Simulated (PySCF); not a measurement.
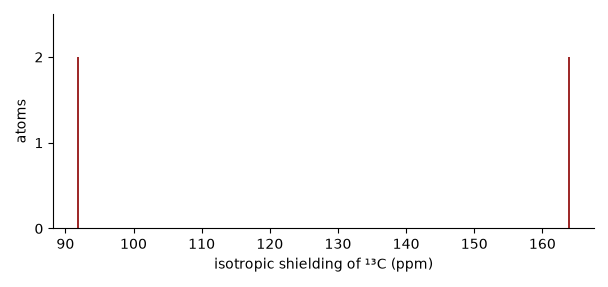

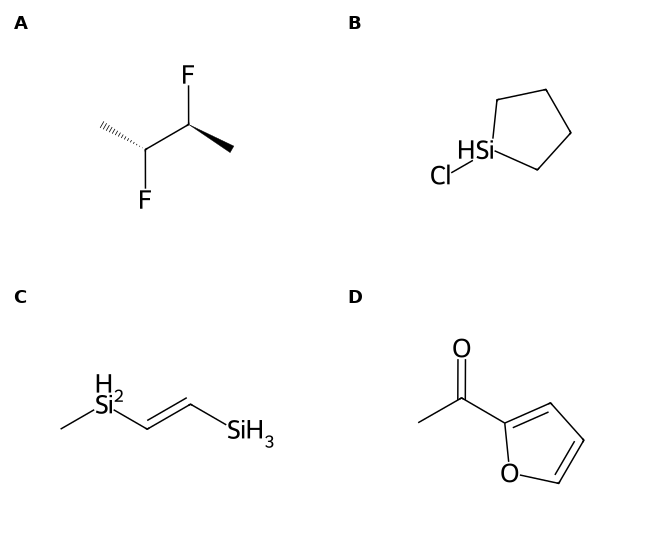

The sticks are computed shieldings of one of the molecules, for one fixed geometry (PBE0-D3(BJ)/def2-SVP) with near-equal lines merged to their mean. Low shielding means a high chemical shift. Method: GIAO mPW1PW91/pcSseg-1 NMR shielding, non-relativistic, gas phase (PySCF 2.14.0).

> Match the spectrum to a structure.

A, `C[C@H](F)[C@@H](C)F`. Its 4 C atoms give lines at 91.8 (2 atoms), 163.9 (2 atoms) ppm.

Run times: 4 timed runs behind this (mPW1PW91/pcSseg-1 NMR shielding; inputs of 14 to 15 atoms) took 12 to 23 s of wall time each, on one thread (processor not recorded).
